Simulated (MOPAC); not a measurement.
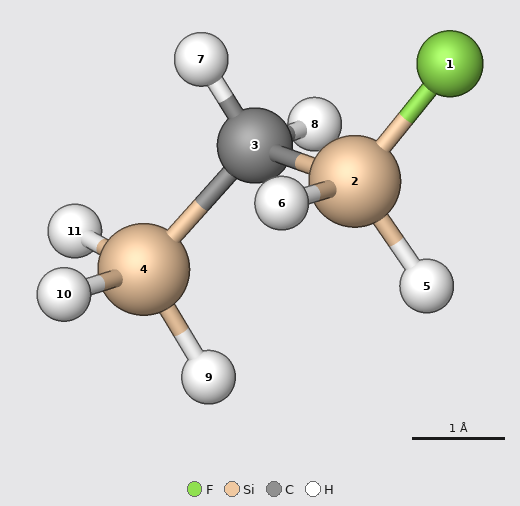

The input geometry (ball-and-stick view, seen at a tilt; atoms are numbered from 1 in the order of the input). Bond lengths as drawn: C–H 1.13 Å, C–Si 1.88 to 1.89 Å, F–Si 1.69 Å and H–Si 1.41 Å.

## Single-point calculation, with input and output: CH7FSi2 (charge +1)

The run: single-point calculation of CH7FSi2, charge +1, multiplicity 2. Method and program: MNDOD, unrestricted (MOPAC 23.2.5).

The geometry was optimised with MNDOD.

### Input file (calc.mop)
```
MNDOD CHARGE=1 DISP 1SCF DOUBLET UHF AUX(PRECISION=9) THREADS=1
CH7FSi2 energy

F -1.105403 1 2.257704 1 1.441291 1
Si -0.439113 1 1.442181 1 0.120500 1
C -0.315381 1 -0.403489 1 0.459284 1
Si 0.414755 1 -1.438619 1 -0.938320 1
H -1.265886 1 1.672926 1 -1.004119 1
H 0.847872 1 1.976005 1 -0.124988 1
H 0.308801 1 -0.568200 1 1.386578 1
H -1.343961 1 -0.805206 1 0.698616 1
H -0.379625 1 -1.299587 1 -2.099941 1
H 1.728132 1 -0.997992 1 -1.222205 1
H 0.450224 1 -2.797338 1 -0.556621 1
```

Launched with:
```bash
mopac calc.mop
```

### The program's output
```
MOPAC v23.2.5
MNDOD CALCULATION RESULTS

 *  MNDOD      - The MNDOD Hamiltonian to be used
 *  DOUBLET    - SPIN STATE DEFINED AS A DOUBLET
 *  UHF        - UNRESTRICTED HARTREE-FOCK CALCULATION
 *
 *
 *
 *                 CHARGE ON SYSTEM = +1
 *
 *
 *
 *  1SCF       - DO 1 SCF AND THEN STOP
 *  THREADS=1  - MULTI-THREADING NOT USED
 *  AUX        - OUTPUT AUXILIARY INFORMATION
 *  DISP       - PRINT DISPERSION AND HYDROGEN BOND ENERGIES
MNDOD CHARGE=1 DISP 1SCF DOUBLET UHF AUX(PRECISION=9) THREADS=1
 CH7FSi2 energy

   ATOM   CHEMICAL          X               Y               Z
  NUMBER   SYMBOL      (ANGSTROMS)     (ANGSTROMS)     (ANGSTROMS)

     1       F         -1.10540300  *   2.25770400  *   1.44129100  *
     2      Si         -0.43911300  *   1.44218100  *   0.12050000  *
     3       C         -0.31538100  *  -0.40348900  *   0.45928400  *
     4      Si          0.41475500  *  -1.43861900  *  -0.93832000  *
     5       H         -1.26588600  *   1.67292600  *  -1.00411900  *
     6       H          0.84787200  *   1.97600500  *  -0.12498800  *
     7       H          0.30880100  *  -0.56820000  *   1.38657800  *
     8       H         -1.34396100  *  -0.80520600  *   0.69861600  *
     9       H         -0.37962500  *  -1.29958700  *  -2.09994100  *
    10       H          1.72813200  *  -0.99799200  *  -1.22220500  *
    11       H          0.45022400  *  -2.79733800  *  -0.55662100  *

          CARTESIAN COORDINATES

    NO.       ATOM           X           Y           Z

     1         F         -1.1054      2.2577      1.4413
     2        Si         -0.4391      1.4422      0.1205
     3         C         -0.3154     -0.4035      0.4593
     4        Si          0.4148     -1.4386     -0.9383
     5         H         -1.2659      1.6729     -1.0041
     6         H          0.8479      1.9760     -0.1250
     7         H          0.3088     -0.5682      1.3866
     8         H         -1.3440     -0.8052      0.6986
     9         H         -0.3796     -1.2996     -2.0999
    10         H          1.7281     -0.9980     -1.2222
    11         H          0.4502     -2.7973     -0.5566

           Empirical Formula: C H7 F Si2  =    11 atoms

      MOLECULAR POINT GROUP   :   Cs

 DOUBLET STATE CALCULATION

          UHF CALCULATION, NO. OF ALPHA ELECTRONS =   13
                           NO. OF BETA  ELECTRONS =   12

 -------------------------------------------------------------------------------
 MNDOD CHARGE=1 DISP 1SCF DOUBLET UHF AUX(PRECISION=9) THREADS=1
 CH7FSi2 energy

     1SCF WAS SPECIFIED, SO BFGS WAS NOT USED
     SCF FIELD WAS ACHIEVED

                              MNDOD CALCULATION

          FINAL HEAT OF FORMATION =        165.48178 KCAL/MOL =     692.37578 KJ/MOL

          TOTAL ENERGY            =     -20072.78092 KCAL/MOL = ELECTRONIC ENERGY + CORE-CORE REPULSION
          ENERGY OF ATOMS         =      20238.26270 KCAL/MOL
                              SUM =        165.48178 KCAL/MOL
          DISPERSION ENERGY       =          0.00000 KCAL/MOL
                              SUM =        165.48178 KCAL/MOL = FINAL HEAT OF FORMATION

          TOTAL ENERGY            =       -870.42110 EV
          ELECTRONIC ENERGY       =      -2372.50596 EV
          CORE-CORE REPULSION     =       1502.08486 EV
          COSMO AREA              =        140.21 SQUARE ANGSTROMS
          COSMO VOLUME            =        135.68 CUBIC ANGSTROMS

          IONIZATION POTENTIAL    =         18.563773 EV
          ALPHA SOMO LUMO (EV)    =        -18.654 -5.061
          BETA  SOMO LUMO (EV)    =        -18.564-11.422
          NO. OF ALPHA ELECTRONS  =         13
          NO. OF BETA  ELECTRONS  =         12
          MOLECULAR WEIGHT        =         94.2357         POINT GROUP:  Cs

          MOLECULAR DIMENSIONS (Angstroms)

            Atom       Atom       Distance
            H    11    F     1     5.65377
            H     7    H     5     3.26840
            H     6    H     8     3.19721

          SCF CALCULATIONS        =          1

          WALL-CLOCK TIME         =      0.023 SECONDS
          COMPUTATION TIME        =      0.021 SECONDS

   ATOM   CHEMICAL          X               Y               Z
  NUMBER   SYMBOL      (ANGSTROMS)     (ANGSTROMS)     (ANGSTROMS)

     1       F         -1.10540300  *   2.25770400  *   1.44129100  *
     2      Si         -0.43911300  *   1.44218100  *   0.12050000  *
     3       C         -0.31538100  *  -0.40348900  *   0.45928400  *
     4      Si          0.41475500  *  -1.43861900  *  -0.93832000  *
     5       H         -1.26588600  *   1.67292600  *  -1.00411900  *
     6       H          0.84787200  *   1.97600500  *  -0.12498800  *
     7       H          0.30880100  *  -0.56820000  *   1.38657800  *
     8       H         -1.34396100  *  -0.80520600  *   0.69861600  *
     9       H         -0.37962500  *  -1.29958700  *  -2.09994100  *
    10       H          1.72813200  *  -0.99799200  *  -1.22220500  *
    11       H          0.45022400  *  -2.79733800  *  -0.55662100  *

                             CARTESIAN COORDINATES

   1    F       -1.105403000     2.257704000     1.441291000
   2   Si       -0.439113000     1.442181000     0.120500000
   3    C       -0.315381000    -0.403489000     0.459284000
   4   Si        0.414755000    -1.438619000    -0.938320000
   5    H       -1.265886000     1.672926000    -1.004119000
   6    H        0.847872000     1.976005000    -0.124988000
   7    H        0.308801000    -0.568200000     1.386578000
   8    H       -1.343961000    -0.805206000     0.698616000
   9    H       -0.379625000    -1.299587000    -2.099941000
  10    H        1.728132000    -0.997992000    -1.222205000
  11    H        0.450224000    -2.797338000    -0.556621000

           Empirical Formula: C H7 F Si2  =    11 atoms

      MOLECULAR POINT GROUP   :   Cs

          ALPHA EIGENVALUES
 -50.14386 -39.67380 -24.89924 -24.19175 -22.31430 -21.95340 -21.81113 -21.78954
 -19.99903 -19.72115 -18.86994 -18.78582 -18.65371  -5.06126  -4.71664  -3.96824
  -3.25426  -2.92015  -2.75728  -2.72136  -2.51493  -2.50630  -2.39397   6.29521
   6.63187   7.26331   7.46315   7.47724   7.69410   7.81647   8.17440   8.34705
   9.98642

           BETA EIGENVALUES
 -49.95334 -38.16393 -24.30738 -24.01345 -22.13507 -21.68546 -21.57625 -21.46905
 -19.50629 -18.77663 -18.63754 -18.56377 -11.42153  -4.64439  -4.31693  -3.80820
  -3.13798  -2.85302  -2.71185  -2.65310  -2.45877  -2.38221  -2.15379   6.35495
   6.69809   7.32588   7.51986   7.60534   7.71780   7.86257   8.16798   8.48266
  10.00422

              NET ATOMIC CHARGES AND DIPOLE CONTRIBUTIONS

  ATOM NO.   TYPE          CHARGE      No. of ELECS.   s-Pop       p-Pop       d-Pop
    1          F          -0.228914        7.2289     1.83225     5.39666
    2         Si           1.157451        2.8425     0.96820     1.49668     0.37767
    3          C          -0.388333        4.3883     1.33812     3.05021
    4         Si           1.197394        2.8026     1.02529     1.58352     0.19380
    5          H          -0.196284        1.1963     1.19628
    6          H          -0.196293        1.1963     1.19629
    7          H           0.149625        0.8504     0.85038
    8          H           0.149619        0.8504     0.85038
    9          H          -0.227171        1.2272     1.22717
   10          H          -0.227164        1.2272     1.22716
   11          H          -0.189932        1.1899     1.18993
 DIPOLE           X         Y         Z       TOTAL
 POINT-CHG.     0.796    -3.154    -0.828     3.356
 HYBRID        -0.338    -0.571     1.008     1.207
 SUM            0.459    -3.725     0.180     3.757

          ATOMIC ORBITAL ELECTRON POPULATIONS

     Atom    s        px        py        pz      x^2-y^2     xz        z^2       yz        xy
    1  F   1.83225   1.86413   1.77644   1.75609
    2 Si   0.96820   0.61927   0.38783   0.48958   0.07890   0.07653   0.08767   0.07830   0.05627
    3  C   1.33812   1.04548   0.86204   1.14269
    4 Si   1.02529   0.58339   0.52285   0.47728   0.04910   0.04361   0.03769   0.03940   0.02399
    5  H   1.19628
    6  H   1.19629
    7  H   0.85038
    8  H   0.85038
    9  H   1.22717
   10  H   1.22716
   11  H   1.18993

                    (SZ)    =    0.500000
                    (S**2)  =    0.755977

          ATOMIC ORBITAL SPIN POPULATIONS

    Atom   Total    s     px     py     pz   x^2-y^2  xz     z^2    yz     xy
         Atomic
    1  F  0.0478  0.000  0.000  0.047 -0.001
    2 Si  0.0572 -0.014 -0.008  0.066  0.011  0.002 -0.000 -0.001  0.001 -0.000
    3  C  0.7563  0.021  0.082  0.553  0.100
    4 Si  0.0761 -0.016  0.013  0.036  0.037  0.001  0.002  0.003 -0.000 -0.000
    5  H  0.0268  0.027
    6  H  0.0268  0.027
    7  H -0.0336 -0.034
    8  H -0.0336 -0.034
    9  H  0.0055  0.006
   10  H  0.0055  0.006
   11  H  0.0651  0.065

 *                    *
 * JOB ENDED NORMALLY *
 *                    *

 TOTAL JOB TIME:             0.03 SECONDS

 == MOPAC DONE ==
```

### Results in brief

- outcome: converged
- total energy: −31.987385 hartree
- dispersion energy: 0.000000 hartree
- heat of formation: 165.48 kcal/mol
- basis functions: 33
- ⟨S²⟩: 0.756
- hardware: 1 thread of Intel Xeon @ 2.50GHz (Skylake/Cascade Lake), 192 GiB of memory available, shared host
- peak memory: 0.093 GiB

### Notes

MOPAC's energies along a path are heats of formation.
